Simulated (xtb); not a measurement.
Run report: CH2Cl2OSi, geometry relaxation (part 1 of 3)

System: CH2Cl2OSi, SMILES O=C[SiH](Cl)Cl.
Method: GFN2-xTB (xtb 6.7.1).

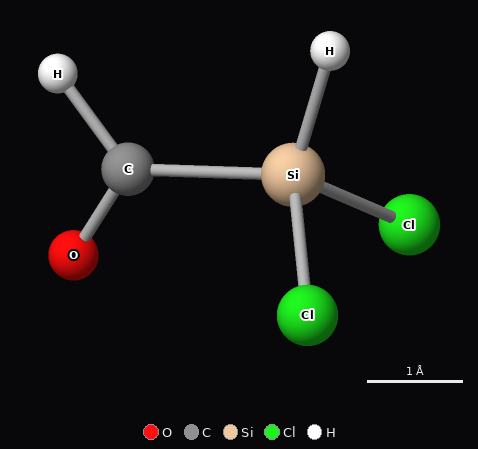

Fig. 1: The structure as given in the input (ball-and-stick view, seen at a tilt). Bond lengths as drawn: Cl–Si 2.02 to 2.08 Å, C–H 1.25 Å, C–O 1.25 Å, C–Si 1.84 Å and H–Si 1.52 Å.

Input file (geom.xyz):
```
7

O     -1.72124000     0.51533000     1.00796000
C     -0.51821000     0.18853000     0.97179000
Si     0.43604000    -0.17712000    -0.55714000
Cl    -0.33473000    -1.90492000    -1.42125000
Cl     0.18810000     1.31623000    -1.88978000
H     -0.05513000     0.38736000     2.11580000
H      1.88962000    -0.46820000    -0.23437000
```

File .CHRG:
```
0
```

File .UHF:
```
0
```

File detailed.inp:
```
$opt
   engine=lbfgs
$end
```

Run on 1 thread of Intel Xeon @ 2.70GHz, 189 GiB of memory available, shared host.

Command:
```bash
xtb geom.xyz --opt normal --input detailed.inp > geom.out
```

The program's output:
```
* xtb version 6.7.1
   ID    Z sym.   atoms
    1    8 O      1
    2    6 C      2
    3   14 Si     3
    4   17 Cl     4, 5
    5    1 H      6, 7

           -------------------------------------------------
          |                Calculation Setup                |
           -------------------------------------------------

          program call               : xtb geom.xyz --opt normal --input detailed.inp
          coordinate file            : geom.xyz
          omp threads                :                     1

           -------------------------------------------------
          |                 G F N 2 - x T B                 |
           -------------------------------------------------

      * Hamiltonian:
        H0-scaling (s, p, d)           1.850000    2.230000    2.230000
        zeta-weighting                 0.500000
      * Dispersion:
        s8                             2.700000
        a1                             0.520000
        a2                             5.000000
        s9                             5.000000
      * Repulsion:
        kExp                           1.500000    1.000000
        rExp                           1.000000
      * Coulomb:
        alpha                          2.000000
        third order                    shell-resolved
        anisotropic                    true
        a3                             3.000000
        a5                             4.000000
        cn-shift                       1.200000
        cn-exp                         4.000000
        max-rad                        5.000000

          ...................................................
          :                      SETUP                      :
          :.................................................:
          :  # basis functions                  40          :
          :  # atomic orbitals                  37          :
          :  # shells                           15          :
          :  # electrons                        30          :
          :  max. iterations                   250          :
          :  Hamiltonian                  GFN2-xTB          :
          :  restarted?                      false          :
          :  GBSA solvation                  false          :
          :  PC potential                    false          :
          :  electronic temp.          300.0000000     K    :
          :  accuracy                    1.0000000          :
          :  -> integral cutoff          0.2500000E+02      :
          :  -> integral neglect         0.1000000E-07      :
          :  -> SCF convergence          0.1000000E-05 Eh   :
          :  -> wf. convergence          0.1000000E-03 e    :
          :  Broyden damping             0.4000000          :
          :  net charge                          0          :
          :  unpaired electrons                  0          :
          ...................................................

 iter      E             dE          RMSdq      gap      omega  full diag
   1    -18.0290067 -0.180290E+02  0.804E+00    2.76       0.0  T
   2    -18.1072864 -0.782797E-01  0.415E+00    2.03       1.0  T
   3    -18.1264271 -0.191407E-01  0.322E+00    2.45       1.0  T
   4    -18.1398704 -0.134433E-01  0.102E+00    2.22       1.0  T
   5    -18.1411379 -0.126744E-02  0.565E-01    2.31       1.0  T
   6    -18.1417942 -0.656308E-03  0.191E-01    2.28       1.0  T
   7    -18.1417721  0.220822E-04  0.169E-01    2.28       1.0  T
   8    -18.1418803 -0.108193E-03  0.528E-02    2.29       1.0  T
   9    -18.1418895 -0.918580E-05  0.178E-02    2.28       2.1  T
  10    -18.1418895 -0.650332E-08  0.152E-02    2.28       2.5  T
  11    -18.1418904 -0.963965E-06  0.605E-03    2.28       6.2  T
  12    -18.1418905 -0.193666E-07  0.439E-03    2.28       8.6  T
  13    -18.1418905 -0.783029E-07  0.222E-03    2.28      17.0  T
  14    -18.1418905 -0.126928E-07  0.160E-03    2.28      23.6  T
  15    -18.1418906 -0.112560E-07  0.662E-04    2.28      57.1  T
  16    -18.1418906 -0.108618E-08  0.193E-04    2.28     195.6  T

   *** convergence criteria satisfied after 16 iterations ***

         #    Occupation            Energy/Eh            Energy/eV
      -------------------------------------------------------------
         1        2.0000           -1.0853385             -29.5336
       ...           ...                  ...                  ...
         9        2.0000           -0.4934723             -13.4281
        10        2.0000           -0.4887928             -13.3007
        11        2.0000           -0.4672116             -12.7135
        12        2.0000           -0.4599173             -12.5150
        13        2.0000           -0.4517151             -12.2918
        14        2.0000           -0.4486402             -12.2081
        15        2.0000           -0.4113586             -11.1936 (HOMO)
        16                         -0.3274156              -8.9094 (LUMO)
        17                         -0.2154204              -5.8619
        18                         -0.2055838              -5.5942
        19                         -0.1943324              -5.2881
        20                         -0.0826403              -2.2488
       ...                                ...                  ...
        37                          0.6741199              18.3437
      -------------------------------------------------------------
                  HL-Gap            0.0839429 Eh            2.2842 eV
             Fermi-level           -0.3693871 Eh          -10.0515 eV

 SCC (total)                   0 d,  0 h,  0 min,  0.017 sec
 SCC setup                      ...        0 min,  0.000 sec (  0.955%)
 Dispersion                     ...        0 min,  0.000 sec (  0.276%)
 classical contributions        ...        0 min,  0.000 sec (  0.114%)
 integral evaluation            ...        0 min,  0.002 sec ( 12.249%)
 iterations                     ...        0 min,  0.010 sec ( 57.916%)
 molecular gradient             ...        0 min,  0.005 sec ( 27.203%)
 printout                       ...        0 min,  0.000 sec (  1.193%)

         :::::::::::::::::::::::::::::::::::::::::::::::::::::
         ::                     SUMMARY                     ::
         :::::::::::::::::::::::::::::::::::::::::::::::::::::
         :: total energy             -18.074765591376 Eh    ::
         :: gradient norm              0.151669023178 Eh/a0 ::
         :: HOMO-LUMO gap              2.284203472838 eV    ::
         ::.................................................::
         :: SCC energy               -18.141885755344 Eh    ::
         :: -> isotropic ES            0.043159302091 Eh    ::
         :: -> anisotropic ES         -0.001242265595 Eh    ::
         :: -> anisotropic XC          0.001857348772 Eh    ::
         :: -> dispersion             -0.005698481158 Eh    ::
         :: repulsion energy           0.067120163969 Eh    ::
         :: add. restraining           0.000000000000 Eh    ::
         :: total charge               0.000000000000 e     ::
         :::::::::::::::::::::::::::::::::::::::::::::::::::::

      -----------------------------------------------------------
     |                       L-ANC optimizer                     |
      -----------------------------------------------------------
          low memory version by Sebastian Ehlert

          ...................................................
          :                      SETUP                      :
          :.................................................:
          :   energy convergence        0.5000000E-05 Eh    :
          :   grad. convergence         0.1000000E-02 Eh/a0 :
          :   optimization log               true           :
          :   writing optlog all                1     steps :
          :   Hessian reset                    20     steps :
          :   maximium step len.        1.0000000     a0    :
          :   LBFGS images                     20           :
          ...................................................
 * calculating model hessian...
Using Lindh-Hessian (1995)
 Shifting diagonal of input Hessian by    1.0000000000000000E-002
 Lowest  eigenvalues of input Hessian
    0.000000    0.000000    0.000000    0.000000    0.000000    0.000000
    0.012586    0.013976    0.015070    0.018031    0.020878    0.023357
    0.036077    0.075907    0.132345    0.194046    0.351858    0.411027
 Highest eigenvalues
    0.194046    0.351858    0.411027    0.493136    0.893194    1.847080

........................................................................
.............................. CYCLE    1 ..............................
........................................................................

 iter      E             dE          RMSdq      gap      omega  full diag
   1    -18.1666817 -0.181667E+02  0.156E+00    2.45       0.0  T
   2    -18.1668555 -0.173716E-03  0.900E-01    2.45       1.0  T
   3    -18.1666509  0.204581E-03  0.319E-01    2.44       1.0  T
   4    -18.1669350 -0.284084E-03  0.108E-01    2.44       1.0  T
   5    -18.1669413 -0.633251E-05  0.657E-02    2.44       1.0  T
   6    -18.1669456 -0.430489E-05  0.266E-02    2.44       1.4  T
   7    -18.1669464 -0.804508E-06  0.193E-02    2.45       2.0  T
   8    -18.1669470 -0.637326E-06  0.104E-02    2.44       3.6  T
   9    -18.1669472 -0.164791E-06  0.223E-03    2.45      17.0  T
  10    -18.1669472 -0.338585E-08  0.132E-03    2.45      28.7  T
  11    -18.1669472 -0.282832E-08  0.671E-04    2.45      56.4  T
  12    -18.1669472 -0.157140E-08  0.388E-04    2.45      97.4  T
     SCC iter.                  ...        0 min,  0.007 sec
     gradient                   ...        0 min,  0.004 sec
 * total energy  :   -18.0906570 Eh     change       -0.1589144E-01 Eh
   gradient norm :     0.0692034 Eh/a0  converged?    E=F G=F D=F
   step length   :     0.3452970 a0

........................................................................
.............................. CYCLE    2 ..............................
........................................................................

 iter      E             dE          RMSdq      gap      omega  full diag
   1    -18.1801778 -0.181802E+02  0.351E+00    2.17       0.0  T
   2    -18.1806259 -0.448111E-03  0.227E+00    2.20       1.0  T
   3    -18.1800899  0.536002E-03  0.586E-01    2.20       1.0  T
   4    -18.1809734 -0.883523E-03  0.267E-01    2.21       1.0  T
   5    -18.1810156 -0.421334E-04  0.164E-01    2.22       1.0  T
   6    -18.1810623 -0.467033E-04  0.129E-01    2.21       1.0  T
   7    -18.1811099 -0.476400E-04  0.792E-02    2.22       1.0  T
   8    -18.1811386 -0.287168E-04  0.419E-02    2.22       1.0  T
   9    -18.1811457 -0.712051E-05  0.302E-02    2.22       1.3  T
  10    -18.1811477 -0.195801E-05  0.133E-02    2.22       2.9  T
  11    -18.1811482 -0.473346E-06  0.562E-03    2.22       6.7  T
  12    -18.1811482 -0.727785E-07  0.182E-03    2.22      20.8  T
  13    -18.1811482 -0.567778E-08  0.774E-04    2.22      48.8  T
  14    -18.1811482 -0.604317E-09  0.397E-04    2.22      95.3  T
     SCC iter.                  ...        0 min,  0.008 sec
     gradient                   ...        0 min,  0.004 sec
 * total energy  :   -18.0712962 Eh     change        0.1936080E-01 Eh
   gradient norm :     0.1305479 Eh/a0  converged?    E=F G=F D=F
   step length   :     0.8947539 a0

........................................................................
.............................. CYCLE    3 ..............................
........................................................................

 iter      E             dE          RMSdq      gap      omega  full diag
   1    -18.1850766 -0.181851E+02  0.224E+00    2.57       0.0  T
   2    -18.1853321 -0.255496E-03  0.146E+00    2.54       1.0  T
   3    -18.1852129  0.119155E-03  0.425E-01    2.58       1.0  T
   4    -18.1855597 -0.346738E-03  0.213E-01    2.55       1.0  T
   5    -18.1856097 -0.500424E-04  0.133E-01    2.55       1.0  T
   6    -18.1856386 -0.289115E-04  0.957E-02    2.55       1.0  T
   7    -18.1856687 -0.301048E-04  0.682E-02    2.55       1.0  T
   8    -18.1856887 -0.200296E-04  0.367E-02    2.55       1.0  T
   9    -18.1856922 -0.342320E-05  0.269E-02    2.55       1.4  T
  10    -18.1856942 -0.203103E-05  0.108E-02    2.55       3.5  T
  11    -18.1856946 -0.389380E-06  0.398E-03    2.55       9.5  T
  12    -18.1856946 -0.379175E-07  0.169E-03    2.55      22.3  T
  13    -18.1856946 -0.379864E-08  0.562E-04    2.55      67.3  T
  14    -18.1856946 -0.322434E-09  0.264E-04    2.55     143.1  T
     SCC iter.                  ...        0 min,  0.008 sec
     gradient                   ...        0 min,  0.004 sec
 * total energy  :   -18.0936145 Eh     change       -0.2231829E-01 Eh
   gradient norm :     0.0316812 Eh/a0  converged?    E=F G=F D=F
   step length   :     0.5619380 a0
```

Cost: the xtb run behind this (7 atoms in its input) took 0.22 s on one thread of Intel Xeon at 2.7 GHz. The machine was shared with other jobs, which can slow a run.
